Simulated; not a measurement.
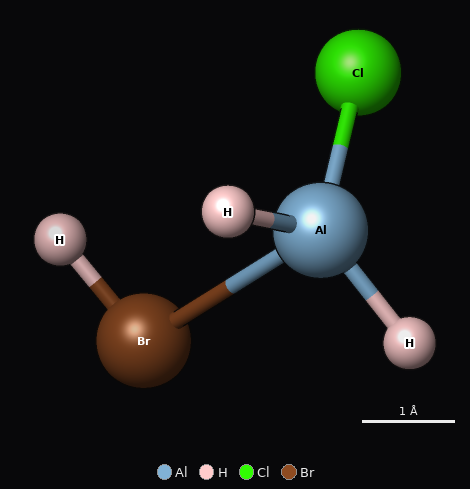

*The structure as given in the input (ball-and-stick view, seen at a tilt). Sticks mark near contacts.*

Nudged elastic band of AlH3BrCl

- system: AlH3BrCl
- method: RKS B3LYP-D4/def2-SVP

It belongs to a series of runs on one base structure; here: band between the two ends.

**The input**
```yaml
crystal:
  periodic: [false, false, false]
  atoms:
    - { symbol: Al, position_ang: [0.059747, 0.215166, 0.029511] }
    - { symbol: H, position_ang: [0.149288, 0.944038, 1.426318] }
    - { symbol: H, position_ang: [1.291002, -0.049392, -0.92054] }
    - { symbol: Cl, position_ang: [-1.891023, 0.048399, -0.811518] }
    - { symbol: Br, position_ang: [0.23597, -2.409186, 1.144387] }
    - { symbol: H, position_ang: [-0.902285, -2.251724, 2.001542] }
basis:
  gaussian: { orbitals: def2-SVP }
hamiltonian:
  xc: b3lyp
  dispersion: d4
neb:
  order_check: false
  images: 7
  f_tol: 0.05
  max_iterations: 60
  final_atoms:
    - { symbol: Al, position_ang: [0.00164316, -0.73926349, -0.23848111] }
    - { symbol: H, position_ang: [-0.54718123, 0.2446406, 1.88259663] }
    - { symbol: H, position_ang: [1.33507614, 0.06336353, -0.38356117] }
    - { symbol: Cl, position_ang: [-1.83103492, 0.1405827, -0.79680104] }
    - { symbol: Br, position_ang: [0.02626011, -2.93940029, 0.27659655] }
    - { symbol: H, position_ang: [-0.04206426, -0.27262205, 2.12935013] }
  initial_path:
    images:
      - { positions_ang: [[0.059747, 0.215166, 0.029511], [0.149288, 0.944038, 1.426318], [1.291002, -0.049392, -0.92054], [-1.891023, 0.048399, -0.811518], [0.23597, -2.409186, 1.144387], [-0.902285, -2.251724, 2.001542]] }
      - { positions_ang: [[0.03623808, 0.16357673, 0.02199056], [0.10045756, 0.71138547, 1.54708538], [1.29794759, -0.01397417, -0.88352227], [-1.90695208, 0.0073239, -0.89041428], [0.12073056, -2.44542852, 1.07303359], [-0.70572271, -1.92558241, 2.00152702]] }
      - { positions_ang: [[0.01272916, 0.11198746, 0.01447011], [0.05162712, 0.47873295, 1.66785277], [1.30489318, 0.02144365, -0.84650454], [-1.92288116, -0.0337512, -0.96931056], [0.00549113, -2.48167104, 1.00168019], [-0.50916043, -1.59944083, 2.00151204]] }
      - { positions_ang: [[-0.01077976, 0.06039819, 0.00694967], [0.00279668, 0.24608042, 1.78862015], [1.31183878, 0.05686148, -0.80948682], [-1.93881024, -0.07482629, -1.04820684], [-0.10974831, -2.51791356, 0.93032678], [-0.31259814, -1.27329924, 2.00149705]] }
      - { positions_ang: [[-0.03428869, 0.00880893, -0.00057077], [-0.04603376, 0.0134279, 1.90938753], [1.31878437, 0.0922793, -0.77246909], [-1.95473932, -0.11590139, -1.12710312], [-0.22498774, -2.55415608, 0.85897338], [-0.11603585, -0.94715765, 2.00148207]] }
      - { positions_ang: [[-0.02530572, -0.17820918, -0.06004836], [-0.17132063, 0.07123107, 1.90268981], [1.32285731, 0.08505036, -0.67524211], [-1.92381322, -0.05178037, -1.0445276], [-0.16217578, -2.65046713, 0.71337917], [-0.09754295, -0.77852375, 2.03344909]] }
      - { positions_ang: [[-0.01632276, -0.36522728, -0.11952594], [-0.29660749, 0.12903425, 1.89599208], [1.32693025, 0.07782142, -0.57801513], [-1.89288712, 0.01234065, -0.96195208], [-0.09936382, -2.74677819, 0.56778496], [-0.07905005, -0.60988985, 2.0654161]] }
      - { positions_ang: [[-0.0073398, -0.55224538, -0.17900352], [-0.42189436, 0.18683742, 1.88929436], [1.33100319, 0.07059247, -0.48078815], [-1.86196102, 0.07646167, -0.87937656], [-0.03655185, -2.84308924, 0.42219076], [-0.06055716, -0.44125595, 2.09738312]] }
      - { positions_ang: [[0.00164316, -0.73926349, -0.23848111], [-0.54718123, 0.2446406, 1.88259663], [1.33507614, 0.06336353, -0.38356117], [-1.83103492, 0.1405827, -0.79680104], [0.02626011, -2.93940029, 0.27659655], [-0.04206426, -0.27262205, 2.12935013]] }
```

Launch command:
```bash
dft run input.yaml --threads 2 --pin off --max-ram 3072MiB --backend cpu --events-out ev --progress --plain --runs-dir out
```

**Log**
```
Engine: dft, aarch64-unknown-linux-gnu
Functional definition: B3LYP
  parameter a0 = 0.2
  parameter ax = 0.72
  parameter ac = 0.81
  exchange = (1 - a0 - ax)*slater_x + ax*b88_x + a0*exact_x
  correlation = (1 - ac)*vwn_rpa_c + ac*lyp_c
837 factors; integrals over basis functions are off by at most 4.5e-4 eV
mean field evaluation 1: about -89202.9783 eV, gradient 1.6e1 eV
mean field evaluation 2: about -89203.3988 eV, gradient 1.2e1 eV
mean field evaluation 4: about -89203.7493 eV, gradient 3.7e-1 eV
mean field evaluation 8: about -89203.7561 eV, gradient 1.4e-2 eV
mean field -89203.75613168 eV, -3278.1775733615 hartree, gradient 2.9e-5 eV, S^2 0.000000; 0 other end points of the search recorded, 0 dependent functions left out
the calculation of the forces begins
reference -89203.75638412 eV, -3278.1775826387 hartree; 34, 34 occupied and 49, 49 virtual orbitals, 837 factors
837 factors; integrals over basis functions are off by at most 6.9e-4 eV
mean field evaluation 16: about -89204.4621 eV, gradient 1.4e1 eV
mean field -89204.92990839 eV, -3278.2207088601 hartree, gradient 6.8e-5 eV, S^2 0.000000; 0 other end points of the search recorded, 0 dependent functions left out
[... from here on the field's lines of each further geometry are left out, up to the last ...]
NEB iter   1: max|band force component| = 2.485e0 eV/Å  barrier→ = 0.8167 eV  barrier← = 1.9987 eV  Δτ_max = 0.2000 Å  (216 SCF iters)
NEB iter   2: max|band force component| = 6.704e-1 eV/Å  barrier→ = 0.2362 eV  barrier← = 1.4182 eV  Δτ_max = 0.2000 Å  (187 SCF iters)
NEB iter   3: max|band force component| = 1.828e0 eV/Å  barrier→ = 0.3776 eV  barrier← = 1.5596 eV  Δτ_max = 0.0982 Å  (180 SCF iters)
NEB iter   4: max|band force component| = 5.577e-1 eV/Å  barrier→ = 0.2284 eV  barrier← = 1.4104 eV  CI = image 4  Δτ_max = 0.1177 Å  (172 SCF iters)
NEB iter   5: max|band force component| = 1.532e-1 eV/Å  barrier→ = 0.1963 eV  barrier← = 1.3782 eV  CI = image 4  Δτ_max = 0.0700 Å  (165 SCF iters)
NEB iter   6: max|band force component| = 7.244e-2 eV/Å  barrier→ = 0.1926 eV  barrier← = 1.3746 eV  CI = image 4  Δτ_max = 0.0348 Å  (164 SCF iters)
the calculation of the forces begins
reference -89204.91061362 eV, -3278.2199997905 hartree; 34, 34 occupied and 49, 49 virtual orbitals, 839 factors
839 factors; integrals over basis functions are off by at most 1.9e-3 eV
mean field evaluation 480: about -89203.5547 eV, gradient 4.3e-2 eV
mean field -89203.55470894 eV, -3278.1701712126 hartree, gradient 7.1e-5 eV, S^2 0.000000; 1 other end points of the search recorded, 0 dependent functions left out
the calculation of the forces begins
reference -89203.55495213 eV, -3278.1701801494 hartree; 34, 34 occupied and 49, 49 virtual orbitals, 839 factors
NEB iter   7: max|band force component| = 3.058e-2 eV/Å  barrier→ = 0.1923 eV  barrier← = 1.3743 eV  CI = image 4  Δτ_max = 0.0000 Å  (335 SCF iters)
```

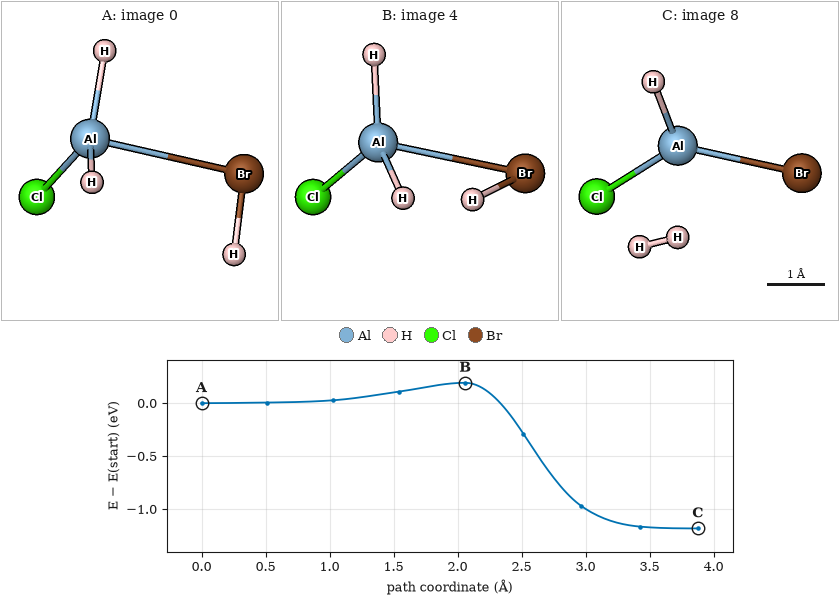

*Images of the last band (counted from 0; ball-and-stick, seen at a tilt) above the energy along the path; the line is a cubic interpolation that uses the forces.*

The highest image is number 4, 0.192 eV above the start and 1.374 eV above the end (the climbing image); the end lies 1.182 eV below the start. The path is 3.88 Å long. The band converged in 7 iterations.

```
Total energy: -89203.77192359 eV, -3278.1781537038 hartree
Atom 0 at    -0.077636    -0.102524     0.032901 Å, force    -0.015062     0.004112    -0.021845 eV/Å
Atom 1 at    -0.174421     0.178129     1.643666 Å, force    -0.001093     0.010278    -0.009732 eV/Å
Atom 2 at     1.303528     0.063830    -0.689756 Å, force    -0.006935    -0.003210     0.014425 eV/Å
Atom 3 at    -1.913075     0.114573    -0.988651 Å, force     0.016232     0.003124     0.013568 eV/Å
Atom 4 at    -0.052047    -2.575352     1.104726 Å, force     0.005135    -0.024824    -0.006147 eV/Å
Atom 5 at    -0.143649    -1.181354     1.766814 Å, force     0.001723     0.010520     0.009731 eV/Å
Dipole moment:     0.195472    -0.067508     0.259313 e Å
this run last wrote the band of iteration 7 to [file]
```

**The last band as extended XYZ (Å, eV, eV/Å)**
```
6
Properties=species:S:1:pos:R:3:forces:R:3 image=0 energy=-89203.96398
Al    0.0597    0.2152    0.0295    0.0012  -0.0023  -0.0034
H     0.1493    0.9440    1.4263    0.0013   0.0027   0.0010
H     1.2910   -0.0494   -0.9205    0.0017   0.0014  -0.0021
Cl   -1.8910    0.0484   -0.8115    0.0005  -0.0028   0.0057
Br    0.2360   -2.4092    1.1444   -0.0276   0.0084   0.0235
H    -0.9023   -2.2517    2.0015    0.0230  -0.0074  -0.0247
6
Properties=species:S:1:pos:R:3:forces:R:3 image=1 energy=-89203.95804
Al    0.0152    0.1885    0.0048    0.0075   0.0016  -0.0058
H     0.0265    0.7966    1.4621    0.0058   0.0061   0.0020
H     1.2985   -0.0364   -0.8836    0.0010   0.0034  -0.0020
Cl   -1.8698    0.1519   -0.9823   -0.0067  -0.0043   0.0006
Br    0.0933   -2.4793    1.0399   -0.0004   0.0063   0.0067
H    -0.6210   -2.1240    2.2289   -0.0072  -0.0132  -0.0016
6
Properties=species:S:1:pos:R:3:forces:R:3 image=2 energy=-89203.93657
Al   -0.0338    0.1315   -0.0015   -0.0053   0.0223  -0.0065
H    -0.0952    0.6140    1.5042    0.0087   0.0394  -0.0185
H     1.2995   -0.0001   -0.8297    0.0019   0.0025  -0.0162
Cl   -1.8682    0.1610   -1.0762    0.0046  -0.0007  -0.0084
Br   -0.0644   -2.5450    1.0178    0.0035   0.0114  -0.0093
H    -0.2952   -1.8642    2.2551   -0.0134  -0.0750   0.0589
6
Properties=species:S:1:pos:R:3:forces:R:3 image=3 energy=-89203.85471
Al   -0.0640    0.0570    0.0209   -0.0027   0.0517  -0.0048
H    -0.1493    0.4071    1.5707    0.0028   0.0786  -0.0298
H     1.2951    0.0317   -0.7699   -0.0068  -0.0022  -0.0236
Cl   -1.8949    0.1300   -1.0438    0.0069   0.0031  -0.0205
Br   -0.0683   -2.6150    1.0832    0.0047  -0.0218  -0.0132
H    -0.1760   -1.5135    2.0086   -0.0049  -0.1094   0.0919
6
Properties=species:S:1:pos:R:3:forces:R:3 image=4 energy=-89203.77168
Al   -0.0776   -0.1025    0.0329   -0.0151   0.0041  -0.0218
H    -0.1744    0.1781    1.6437   -0.0011   0.0103  -0.0097
H     1.3035    0.0638   -0.6898   -0.0069  -0.0032   0.0144
Cl   -1.9131    0.1146   -0.9887    0.0162   0.0031   0.0136
Br   -0.0520   -2.5754    1.1047    0.0051  -0.0248  -0.0061
H    -0.1436   -1.1814    1.7668    0.0017   0.0105   0.0097
6
Properties=species:S:1:pos:R:3:forces:R:3 image=5 energy=-89204.25309
Al   -0.0715   -0.3323   -0.0203    0.0183  -1.0553  -0.2771
H    -0.1946    0.0432    1.7386   -0.0061  -0.5432   0.3524
H     1.3004    0.1277   -0.6173   -0.0217   0.1279   0.2029
Cl   -1.8994    0.1364   -0.9579    0.0345   0.0771   0.1670
Br   -0.0301   -2.5996    0.9508    0.0323  -0.1005  -0.5429
H    -0.1621   -0.8782    1.7758   -0.0573   1.4940   0.0977
6
Properties=species:S:1:pos:R:3:forces:R:3 image=6 energy=-89204.93564
Al   -0.0509   -0.5557   -0.1260    0.0299  -0.4469  -0.2207
H    -0.2201    0.1118    1.8316   -0.0219   0.1651   0.1575
H     1.2858    0.1615   -0.5186   -0.0391   0.0161   0.1358
Cl   -1.8746    0.1547   -0.9098    0.0273   0.0024   0.1019
Br   -0.0110   -2.7068    0.7166    0.0282  -0.1972  -0.3808
H    -0.1865   -0.6681    1.8758   -0.0244   0.4606   0.2062
6
Properties=species:S:1:pos:R:3:forces:R:3 image=7 energy=-89205.12864
Al   -0.0319   -0.6778   -0.2125    0.0006  -0.0424  -0.0247
H    -0.2814    0.2538    1.8958   -0.0123   0.0424   0.0164
H     1.2891    0.1316   -0.4266    0.0033  -0.0099   0.0188
Cl   -1.8615    0.1300   -0.8732   -0.0002  -0.0092   0.0134
Br    0.0131   -2.8472    0.4507    0.0043  -0.0384  -0.0700
H    -0.1848   -0.4931    2.0355    0.0043   0.0576   0.0461
6
Properties=species:S:1:pos:R:3:forces:R:3 image=8 energy=-89205.14597
Al    0.0016   -0.7393   -0.2385   -0.0070  -0.0009   0.0005
H    -0.5472    0.2446    1.8826   -0.0004  -0.0029   0.0012
H     1.3351    0.0634   -0.3836    0.0059   0.0024  -0.0007
Cl   -1.8310    0.1406   -0.7968    0.0030  -0.0012   0.0029
Br    0.0263   -2.9394    0.2766   -0.0002  -0.0009  -0.0003
H    -0.0421   -0.2726    2.1294   -0.0014   0.0036  -0.0036
```

**Summary**

```tsv
quantity	value
outcome	converged
highest image above the start	0.192 eV
highest image above the end	1.374 eV
hardware	2 threads of Arm Neoverse N1, 54 GiB of memory available, shared host
wall time	2.8 min (CPU time 5.2 min)
peak memory	0.18 GiB
```

**Notes**

Whether the highest image is a saddle point, and of what order, was not checked.
